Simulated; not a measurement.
**Mg (Im-3m, 1 atom in the cell): following an unstable mode**

Which phase does Mg (Im-3m, 1 atom in the cell) fall into along its unstable mode, and how much energy does it gain?

Program: an electronic-structure code. Level of theory: DFT PBEsol, scalar-relativistic, plane waves, PseudoDojo norm-conserving pseudopotentials. Results are calculated unless marked as measured.

This is not the structure that Mg takes at ambient pressure and room temperature (hexagonal, No. 194); it is a model or a phase of other conditions.

## Step 1: The structure

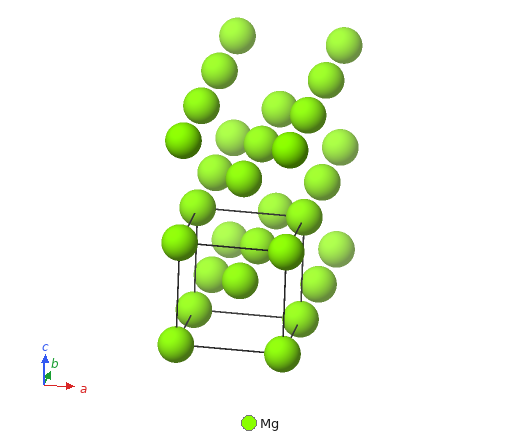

Start, viewed slightly off an axis; magnesium green. 1×3×2 cells are drawn. This picture shows the conventional cell, with its axes. Some periodic images of atoms are drawn too.

Coordinates:

```cif
data_structure
_symmetry_space_group_name_H-M 'Im-3m'
_symmetry_Int_Tables_number 229
_cell_length_a 3.5574
_cell_length_b 3.5574
_cell_length_c 3.5574
_cell_angle_alpha 90.000
_cell_angle_beta 90.000
_cell_angle_gamma 90.000
_cell_volume 45.02
loop_
_atom_site_label
_atom_site_type_symbol
_atom_site_symmetry_multiplicity
_atom_site_Wyckoff_symbol
_atom_site_fract_x
_atom_site_fract_y
_atom_site_fract_z
_atom_site_occupancy
Mg1 Mg 2 a 0.00000 0.00000 0.00000 1
```

## Step 2: Response at finite wavevector

The cell comes from relaxations at this level that are not shown. Stability and thermal properties need the whole zone. Linear response on a 4×4×4 q mesh gives force constants as far as a supercell of that size would.

The input, input.yaml:

```yaml
crystal:
  lattice:
    - [-1.7787033697, 1.7787033697, 1.7787033697]
    - [1.7787033697, -1.7787033697, 1.7787033697]
    - [1.7787033697, 1.7787033697, -1.7787033697]
  atoms:
    - { symbol: Mg, position: [0.0, 0.0, 0.0] }
kpoints:
  mp_grid: { grid: [16, 16, 16] }
hamiltonian:
  xc: pbesol
  pseudopotentials: { kind: nc, accuracy: standard }
scf:
  occupations: { method: methfessel_paxton, width: 0.15 }
output:
  eigenvalues: true
phonons:
  method: dfpt
  qmesh: [4, 4, 4]
  temperatures: { t_max: 1000, t_step: 50 }
  qpath:
    path:
      - [[0.0, 0.0, 0.0], [0.5, -0.5, 0.5], [0.0, 0.0, 0.5], [0.0, 0.0, 0.0], [0.25, 0.25, 0.25], [0.5, -0.5, 0.5]]
      - [[0.25, 0.25, 0.25], [0.0, 0.0, 0.5]]
    npoints: 10
```

On the command line:

```bash
dft run input.yaml --threads 4 --pin off --max-ram 7168MiB --backend cpu --events-out ev --progress --plain --runs-dir out
```

Numbers of over 12 decimals in the logs are rounded to 6 here.

The log of the run:

```text
Engine: dft, aarch64-unknown-linux-gnu
Pseudopotentials: kind: nc
Pseudopotential: Mg, nc, valence charge 10, recommended cutoff 1142.878222 eV (normal), Mg.nc.paw (PseudoDojo's, or run here from an input of PseudoDojo's; its table is named by hamiltonian.pseudopotentials.accuracy)
Functional definition: PBEsol
  exchange = pbesol_x
  correlation = pbesol_c
Crystal: 1 atoms, lattice volume = 22.510 Å³
Basis set: ecut = 1142.878222 eV, 1985 PW (Γ), exchange–correlation on 72×72×72 points (8 copies of the dense FFT grid, shifted against one another)
Bands: 9, of which v1, the nominal top of the filled ones, is band 5 counted from 1 (4 counted from 0)
Symmetry: 48 space group operations
k-points: 145 of 4096
Non-local potential: Mg, projectors of the file, l = 0: 2, l = 1: 2
Initial density: superposition of atomic densities (chi_scale 0.1, normalization cell)
Initial wavefunctions: pseudopotential atomic-orbital guess
Functional: x = pbesol(κ = 0.804, μ = 0.123457), c = pbesol(β = 0.046)
SCF iter   1: F=—  HF=-1613.770150 eV  |F-HF|=—  |Δ(HF+E_count)|=         —  Δρ=1.43e-2  dr2=5.09e-2  ethr=3.10e-3  ⟨swp⟩=5.4  Hψ=10052  notcnv=0
preconditioner: auto → none  [metal: Δε(μ)=0.059 eV  Ē_g=10.169 eV  σ=0.150 eV  W_gap=0.32  n_scr=0 (ndim 8)  ℏωp=11.1 eV  f_vac=0.000  D(μ)=0.47/eV (n_scr^D=0)]
SCF iter   2: F=—  HF=-1613.761019 eV  |F-HF|=—  |Δ(HF+E_count)|=   9.13e-3  S|Δr|=    0.00e0  Δρ=7.13e-3  dr2=1.10e-2  ethr=5.09e-4  ⟨swp⟩=1.0  Hψ=2474  notcnv=0
SCF iter   3: F=—  HF=-1613.759289 eV  |F-HF|=—  |Δ(HF+E_count)|=   1.73e-3  S|Δr|=    0.00e0  Δρ=5.20e-4  dr2=2.26e-5  ethr=1.10e-4  ⟨swp⟩=1.0  Hψ=1299  notcnv=0  defer=1
SCF iter   4: F=—  HF=-1613.759341 eV  |F-HF|=—  |Δ(HF+E_count)|=   5.26e-5  S|Δr|=    0.00e0  Δρ=1.08e-4  dr2=1.11e-6  ethr=2.26e-7  ⟨swp⟩=2.1  Hψ=1910  notcnv=0  defer=1
SCF iter   5: F=—  HF=-1613.759342 eV  |F-HF|=—  |Δ(HF+E_count)|=   4.87e-7  S|Δr|=    0.00e0  Δρ=3.95e-5  dr2=1.10e-7  ethr=1.11e-8  ⟨swp⟩=2.0  Hψ=2023  notcnv=0  defer=1
SCF iter   6: F=—  HF=-1613.759342 eV  |F-HF|=—  |Δ(HF+E_count)|=   5.08e-8  S|Δr|=    0.00e0  Δρ=1.41e-5  dr2=1.48e-8  ethr=1.10e-9  ⟨swp⟩=2.0  Hψ=1963  notcnv=0  defer=1
SCF iter   7: F=—  HF=-1613.759342 eV  |F-HF|=—  |Δ(HF+E_count)|=   7.95e-9  S|Δr|=    0.00e0  Δρ=2.32e-6  dr2=4.32e-10  ethr=1.48e-10  ⟨swp⟩=2.3  Hψ=1951  notcnv=0  defer=1
SCF iter   8: F=-1613.759342 eV  HF=-1613.759342 eV  |F-HF|=2.50e-12  |Δ(HF+E_count)|=  2.29e-10  S|Δr|=    0.00e0  Δρ=1.91e-7  dr2=3.10e-12  ethr=1.00e-12  ⟨swp⟩=5.0  Hψ=6063  notcnv=0
SCF 1 converged in 8 iterations: F = -1613.759342 eV  dr2 = 3.10e-12
NSCF: frozen V_eff on 145 k-points
WARN: eigensolver did not converge in 37 slots of this pass, the one above among them; of largest residual over every band (k=103): 1 band(s) unlocked (lowest unlocked band 8, counted from 0; max residual 5.92e-2 eV among the unlocked bands, 5.92e-2 eV over every band); of lowest unlocked band (k=0): band 8
NSCF: frozen V_eff on 349 k-points
DFPT response loops at q = (0, 0, 0) (fractional): preconditioner auto → Kerker (q_TF=auto, 2.383 Å⁻¹) (partly filled bands, converged f_vac=0.000); β = 1.00, the filter's whole step (`scf.mixing.beta` (0.50) is not read by the response loops under this deck's `scf.mixing.preconditioner`; to damp them name `kerker` or `kerker_dos`, under which they read `scf.mixing.beta`, and type it under 1.00, their step now; both keys bind the ground state too); Broyden in place of MSR1
NSCF: frozen V_eff on 4352 k-points
DFPT response loops at q = (0, 0, 0.25) (fractional): mixed as the last ones told, above
NSCF: frozen V_eff on 2196 k-points
DFPT response loops at q = (0, 0, -0.5) (fractional): mixed as the last ones told, above
NSCF: frozen V_eff on 8192 k-points
DFPT response loops at q = (0, 0.25, 0.25) (fractional): mixed as the last ones told, above
phonons.qmesh, q = [0.0000, 0.2500, 0.2500]: its response loops start from zero, take more passes and end by a threshold: the memory limit or budget leaves too little room for the subspace of the ground state's own states beside the solves, or none could be made (phonons.method)
NSCF: frozen V_eff on 1178 k-points
DFPT response loops at q = (0.25, 0.25, 0.25) (fractional): mixed as the last ones told, above
NSCF: frozen V_eff on 2320 k-points
DFPT response loops at q = (0.25, 0.25, -0.25) (fractional): mixed as the last ones told, above
NSCF: frozen V_eff on 4352 k-points
DFPT response loops at q = (0.25, -0.5, -0.5) (fractional): mixed as the last ones told, above
NSCF: frozen V_eff on 698 k-points
DFPT response loops at q = (-0.5, -0.5, -0.5) (fractional): mixed as the last ones told, above
SCF converged after 8 iterations
Stability not checked: this state was not tested for a lower state beside it, because cold or Methfessel-Paxton smearing, or corrected tetrahedra, fill the levels in a way that the test cannot read (fill_not_monotonic; see scf.lower_state_search)
Free energy (F): -1613.759342 eV
Harris-Foulkes:  -1613.759342 eV  (|F-HF|=2.50e-12)
Internal energy: -1613.759361 eV  (E = F + TS)
E sigma→0 (E₀):  -1613.759347 eV
Entropy (-TS):   0.000020 eV (0.020 meV/atom)
Fermi energy:    5.756622 eV
--- Per-component energies (eV) ---
  E_band       = -355.848689
  E_kinetic    = 921.726337
  E_local      = -1680.384839  (includes V_loc(G=0)·N_el)
  E_nonlocal   = -492.955813
  E_hartree    = 586.186134
  E_xc         = -211.788027
  E_vxc        = -276.606718  (∫ρ·V_xc dr)
  E_ewald      = -736.543152
  E_smearing   = 0.000020  (= −TS)
  E_closure    = 0.000000  (closes the sum)
  Σ components = -1613.759342   (vs F -1613.759342, Δ=0.00e0)
--- Band table (eV; the first three rows and the last of 145) ---
  k-point 0: bands = ["-70.0007", "-36.9461", "-36.9461", "-36.9461", "-1.2950", "18.9817", "18.9817", "18.9817", "20.9972"]
  k-point 1: bands = ["-70.0005", "-36.9475", "-36.9466", "-36.9461", "-1.2016", "17.8395", "18.4894", "18.5081", "20.0073"]
  k-point 2: bands = ["-70.0001", "-36.9513", "-36.9480", "-36.9461", "-0.9219", "15.7017", "17.5745", "17.7069", "18.9758"]
  k-point 144: bands = ["-69.9942", "-36.9729", "-36.9729", "-36.9729", "9.6328", "9.6328", "9.6328", "9.7790", "9.7790"]
--- Phonons (Γ-DFPT): 1 representative perturbation + reference (Σ response iterations 3) ---
  ASR residual: 2.210e-3 → 0.000e0 eV/Å²; symmetrization residual: 1.301e-18 eV/Å²
  ASR residual per site (eV/Å²): 2.21e-3
  Γ frequencies (cm⁻¹): 0.00 0.00 0.00
--- Phonons (arbitrary-q DFPT): 8 irreducible q on the 4×4×4 mesh ---
  q = [0.0000, 0.0000, 0.0000] (star 1, of the zone-centre solve; hermiticity 2.74e-25, symmetrization 9.81e-16): -0.00 -0.00 -0.00
  q = [0.0000, 0.0000, 0.2500] (star 12, 2 solved perturbations in 3336 linear systems a pass and spin channel, the states on 2176 of 4096 k-point pairs; hermiticity 5.60e-13, symmetrization 2.42e-12, the responses' own estimated error 6.2e-5 eV/Å²): -15.37 131.61 181.97
  q = [0.0000, 0.0000, -0.5000] (star 6, 2 solved perturbations in 1719 linear systems a pass and spin channel, the states on 1098 of 4096 k-point pairs; hermiticity 1.41e-12, symmetrization 9.19e-13, the responses' own estimated error 5.9e-5 eV/Å²): -32.45 185.03 255.70
  q = [0.0000, 0.2500, 0.2500] (star 24, 2 solved perturbations in 6272 linear systems a pass and spin channel, the states on 4096 of 4096 k-point pairs; hermiticity 2.00e-5, symmetrization 1.29e-12): 96.43 173.59 232.41
  q = [0.2500, 0.2500, 0.2500] (star 2, 1 solved perturbation on 589 of 4096 k-point pairs; hermiticity 1.84e-12, symmetrization 4.37e-12, the responses' own estimated error 6.3e-5 eV/Å²): 176.18 176.18 176.18
  q = [0.2500, 0.2500, -0.2500] (star 6, 2 solved perturbations in 1808 linear systems a pass and spin channel, the states on 1160 of 4096 k-point pairs; hermiticity 1.60e-12, symmetrization 6.87e-13, the responses' own estimated error 6.1e-5 eV/Å²): 171.92 171.92 174.27
  q = [0.2500, -0.5000, -0.5000] (star 12, 2 solved perturbations in 3336 linear systems a pass and spin channel, the states on 2176 of 4096 k-point pairs; hermiticity 6.58e-13, symmetrization 9.55e-13, the responses' own estimated error 6.0e-5 eV/Å²): 171.11 211.21 246.69
  q = [-0.5000, -0.5000, -0.5000] (star 1, 1 solved perturbation on 349 of 4096 k-point pairs; hermiticity 5.08e-13, symmetrization 4.31e-12, the responses' own estimated error 6.2e-5 eV/Å²): 237.82 237.82 237.82
  sum rule: each row above includes the acoustic sum rule's correction from the zone centre's row sums; it moved no ω² by more than (4.97 cm⁻¹)²
  mesh force constants: q→R imaginary residual 0.00e0; ASR residual 2.210e-3 → 0.000e0 eV/Å²; symmetrization residual 8.882e-16 eV/Å²
  interpolated dispersion: 62 rows × 3 modes
  density of states and harmonic sums: on the 24×24×24 q-mesh, interpolated from the force constants of a 4×4×4 supercell (no non-analytic term)
  largest difference from the sums on the solved wave vectors: F 7.44e-2 eV, S 9.99e-5 and C_V 2.57e-5 eV/K
  zero-point energy: 0.030500 eV/cell   skipped modes (ω ≤ 0): 21, of them read as no rigid motion or as one in doubt: 18 (3.168e-2 modes/cell left out, lowest -32.50 cm⁻¹)   left out of the sums: 1.06e-2 of the cell's modes: C_V's classical limit lies that fraction below 3 k_B per atom; for a crystal, a wire or a layer, F and S can be off by more, and a phonons.interpolated_qmesh denser along its periods is the remedy for the sampling
```

The job ended after 3.3 min (4 threads of Arm Neoverse V2, shared host; peak memory 4.8 GiB).

The column dr2 measures how far the density is from self-consistency, as an energy; F and HF (Harris–Foulkes) agree once it is small.

This step gave:

```yaml
volume_per_atom: 22.51 Å³
gap_on_the_k_mesh: 0 eV
sum_rule_residual_before_enforcement: 0.002210 eV/Å²
lowest_frequency_on_the_path: -32.50 cm⁻¹
highest_frequency_on_the_path_or_at_a_solved_wavevector: 255.7 cm⁻¹
lowest_mode_on_the_q_mesh_acoustic_modes_at_gamma_apart: -32.45 cm⁻¹
```

Frequencies (cm⁻¹) solved at each irreducible wavevector; negative means imaginary. Frequencies by wavevector, by row:

| q in reciprocal lattice units | star | mode 1 | mode 2 | mode 3 |
| --- | --- | --- | --- | --- |
| 0 0 0 | 1 | 0 | 0 | 0 |
| 0 0 0.25 | 12 | -15.4 | 131.6 | 182 |
| 0 0 -0.5 | 6 | -32.5 | 185 | 255.7 |
| 0 0.25 0.25 | 24 | 96.4 | 173.6 | 232.4 |
| 0.25 0.25 0.25 | 2 | 176.2 | 176.2 | 176.2 |
| 0.25 0.25 -0.25 | 6 | 171.9 | 171.9 | 174.3 |
| 0.25 -0.5 -0.5 | 12 | 171.1 | 211.2 | 246.7 |
| -0.5 -0.5 -0.5 | 1 | 237.8 | 237.8 | 237.8 |

Interpolated from a 4×4×4 q mesh. Phonon branches along the path, in cm⁻¹:

| point | branch 1 | branch 2 | branch 3 |
| --- | --- | --- | --- |
| Γ | 0 | 0 | 0 |
| H | 238 | 238 | 238 |
| N | -32 | 185 | 256 |
| Γ | 0 | 0 | 0 |
| P | 176 | 176 | 176 |
| H | 238 | 238 | 238 |
| jump to P | 176 | 176 | 176 |
| N | -32 | 185 | 256 |

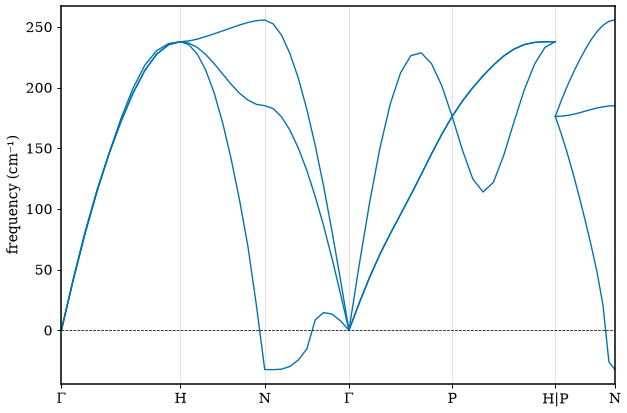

Phonon branches along the path.

Symmetry leaves 8 wavevectors to solve. The lowest mode among them, the acoustic zeros apart, lies at q = (0, 0, -0.5) and is imaginary, 32.5i cm⁻¹, so the energy falls along it.

## Step 3: The mode frozen in, largest atomic shift 0 Å

The mode followed lies at q = (0, 0, -0.5) with frequency 32.4i cm⁻¹, the softest among the wavevectors solved. At small amplitude the distorted cell has space group no. 63 by a symmetry search on the positions. The undistorted cell that holds it gives the zero of energy on the same k mesh.

System of this step: Mg. Symmetry: Im-3m, No. 229, cubic system. The conventional cell has a = 3.557 Å, b = 3.557 Å, c = 3.557 Å, α = 90.00°, β = 90.00°, γ = 90.00°. Nearest to Mg lie 8 Mg at 3.08 Å.

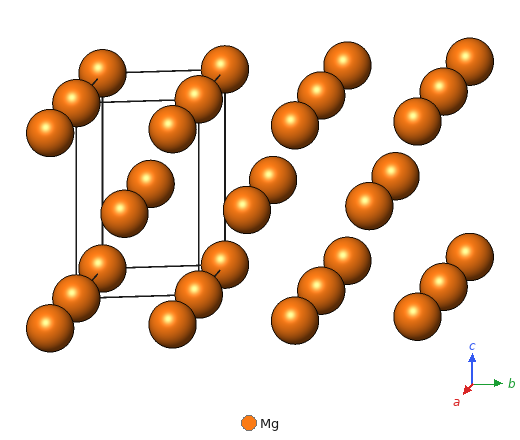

The cell of this step (magnesium orange). 2×3×1 cells are drawn. Some periodic images of atoms are drawn too.

input.yaml, the sections that differ from step 2:

```yaml
crystal:
  lattice:
    - [-1.7787033697, 1.7787033697, 1.7787033697]
    - [1.7787033697, -1.7787033697, 1.7787033697]
    - [3.5574067394, 3.5574067394, 0.0]
  atoms:
    - { symbol: Mg, position: [0.0, 0.0, 0.0] }
    - { symbol: Mg, position: [0.5, 0.5, 0.5] }
kpoints:
  mp_grid: { grid: [14, 14, 8] }
output:
  forces: true
  stress: true
  eigenvalues: true
# hamiltonian, scf: as in step 2
# phonons: removed
```

The log of the run:

```text
[...]
Crystal: 2 atoms, lattice volume = 45.019 Å³
Basis set: ecut = 1142.878222 eV, 3951 PW (Γ), exchange–correlation on 72×72×120 points (8 copies of the dense FFT grid, shifted against one another)
Bands: 14, of which v1, the nominal top of the filled ones, is band 10 counted from 1 (9 counted from 0)
Symmetry: 16 space group operations
[...]
k-points: 285 of 1568
[...]
--- Band table (eV; the first three rows and the last of 285) ---
  k-point 0: bands = [... 6 lower, -36.9469, -36.9467, -1.2950, 4.2217, 4.8298, 14.4906, 15.1925, 16.0483]
  k-point 1: bands = [... 6 lower, -36.9470, -36.9467, -1.2016, 3.1584, 6.0540, 14.5799, 15.2633, 16.1295]
  k-point 2: bands = [... 6 lower, -36.9469, -36.9467, -0.9219, 2.0047, 7.6905, 14.8471, 15.4758, 15.7017]
  k-point 284: bands = [... 6 lower, -36.9603, -36.9603, 5.5834, 5.5834, 6.2472, 6.2472, 10.9167, 10.9167]
[key lines of the parts left out:]
SCF converged after 6 iterations
Free energy (F): -3227.523444 eV
Fermi energy:    5.816886 eV
P = ⅓ Tr σ = -0.0207 GPa (-0.207 kbar)
```

Run time: 5 s. Hardware: 4 threads; peak memory 0.73 GiB.

Numbers from this step:

```yaml
pressure: -0.02065 GPa
energy_from_the_undistorted_cell: 0 meV/atom
```

The run ends at a pressure of -0.02 GPa.

## Step 4: The mode frozen in, largest atomic shift 0.14 Å

The atoms are moved along the unstable eigenvector, the largest shift by 0.14 Å, with the cell fixed.

Edit input.yaml of step 3 so:

```diff
@@ -6,4 +6,4 @@
   atoms:
-    - { symbol: Mg, position: [0.0, 0.0, 0.0] }
-    - { symbol: Mg, position: [0.5, 0.5, 0.5] }
+    - { symbol: Mg, position: [0.0278278411, -0.0278278411, 0.0] }
+    - { symbol: Mg, position: [0.4721721589, 0.5278278411, 0.5] }
 kpoints:
```

The log of the run:

```text
[...]
Crystal: 2 atoms, lattice volume = 45.019 Å³
Basis set: ecut = 1142.878222 eV, 3951 PW (Γ), exchange–correlation on 72×72×120 points (8 copies of the dense FFT grid, shifted against one another)
Bands: 14, of which v1, the nominal top of the filled ones, is band 10 counted from 1 (9 counted from 0)
Symmetry: 8 space group operations
[...]
k-points: 285 of 1568
[...]
--- Band table (eV; the first three rows and the last of 285) ---
  k-point 0: bands = [... 6 lower, -36.9424, -36.9420, -1.2961, 4.2194, 4.8287, 14.5037, 15.1568, 16.0238]
  k-point 1: bands = [... 6 lower, -36.9432, -36.9424, -1.2027, 3.1568, 6.0522, 14.5912, 15.2260, 16.0944]
  k-point 2: bands = [... 6 lower, -36.9431, -36.9425, -0.9230, 2.0034, 7.6882, 14.8518, 15.4311, 15.6496]
  k-point 284: bands = [... 6 lower, -36.9544, -36.9544, 5.5525, 5.5525, 6.2804, 6.2804, 10.9189, 10.9189]
[key lines of the parts left out:]
SCF converged after 6 iterations
Free energy (F): -3227.524394 eV
Fermi energy:    5.802284 eV
P = ⅓ Tr σ = 0.0563 GPa (0.563 kbar)
```

The job ended after 5.3 s (4 threads; peak memory 0.73 GiB).

This step gave:

* pressure: 0.05627 GPa
* energy from the undistorted cell: -0.48 meV/atom

The energy, extrapolated to zero smearing, is -0.48 meV/atom against the undistorted cell.

The run ends at a pressure of 0.06 GPa, with forces up to 4.5e-4 eV/Å.

## Step 5: Energy along the mode, all amplitudes (two of the runs are shown above)

An imaginary frequency means negative curvature, so the energy should fall and then rise again as anharmonic terms take over.

Numbers from this step:

```
depth at the lowest point sampled  : 0.48 meV/atom
largest atomic shift at that point : 0.14 Å
```

The energy from the parent by largest atomic shift:

| largest atomic shift (Å) | energy from the parent (meV/atom) |
| --- | --- |
| 0.000 | 0 |
| 0.040 | -0.071 |
| 0.080 | -0.25 |
| 0.140 | -0.48 |
| 0.220 | 0.373 |
| 0.320 | 6.87 |

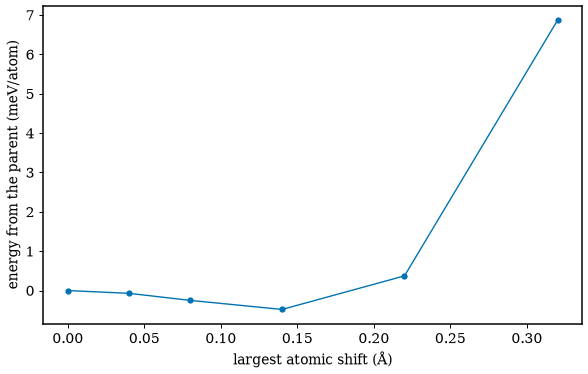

Energy from the parent, plotted against largest atomic shift.

Displacement at unit largest shift by atom:

| atom | x (Å) | y (Å) | z (Å) | size |
| --- | --- | --- | --- | --- |
| Mg1 | -0.707 | 0.707 | 0.000 | 1.000 |
| Mg2 | 0.707 | -0.707 | 0.000 | 1.000 |

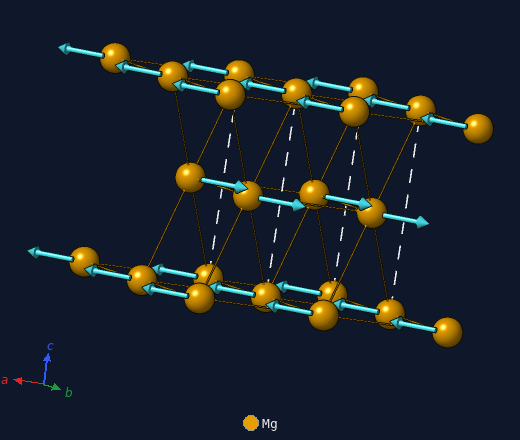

Displacement at unit largest shift as arrows, the longest 1.000 Å. 2×2×1 cells are drawn. Some periodic images of atoms are drawn too.

The lowest of the steps tried is at 0.14 Å, 0.48 meV/atom below the parent; the bottom of the well need not coincide with a step.

(Continued in part 2 of 3.)

[Logs are printed without paths, hosts, clocks, repeated set-up lines and the standing remarks that a program may print on its own settings, such as how far it seeks lower states.]

[Hosts, paths, dates, database ids (printed as entryN), source tags and the programs' standing remarks are cut or masked in the printed files.]
